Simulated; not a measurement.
# A vibronic line shape

A model of a colour centre with displaced harmonic modes; the modes are chosen for illustration and stand for no material. The left panel shows four vibrations and how strongly an electronic transition excites each, the right one the spectrum that follows at 4 K. The transition without any vibration lies at 3.144 eV (dashed).

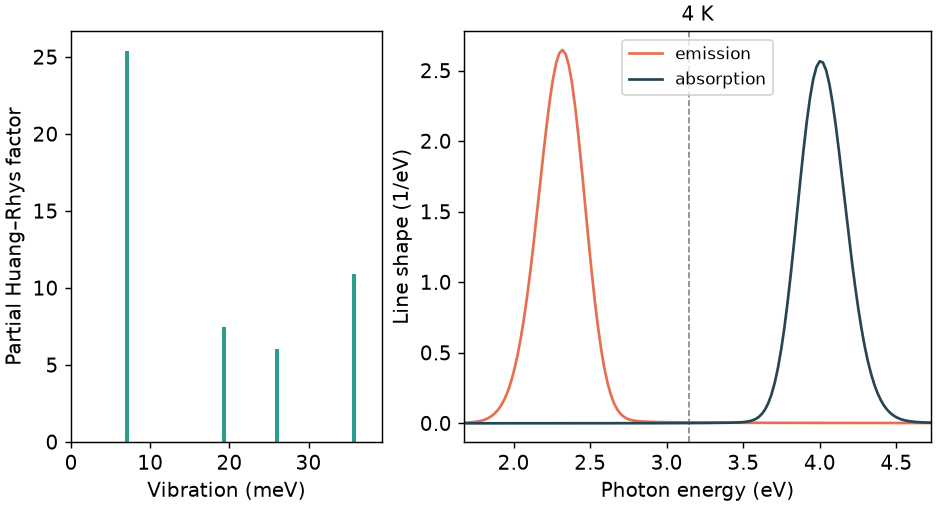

The Huang–Rhys factors add up to 49.82, the mean number of quanta that the transition leaves behind at low temperature. The mode at 35.7 meV carries the largest part of the relaxation energy, which is 0.87 eV in all. At absolute zero the zero-phonon line has a share exp(−49.82) = 2.3 × 10⁻²² of the line shape, before the factor of the photon energy that emission and absorption add, so the spectrum is all sideband. Emission peaks at 2.319 eV and absorption at 3.999 eV, on either side of the zero-phonon line.

Unless a measurement is named, the values are calculated.

Run time: 0.65 s on 1 thread of Arm Neoverse N1, shared host (sum-sidebands (post-processing)).
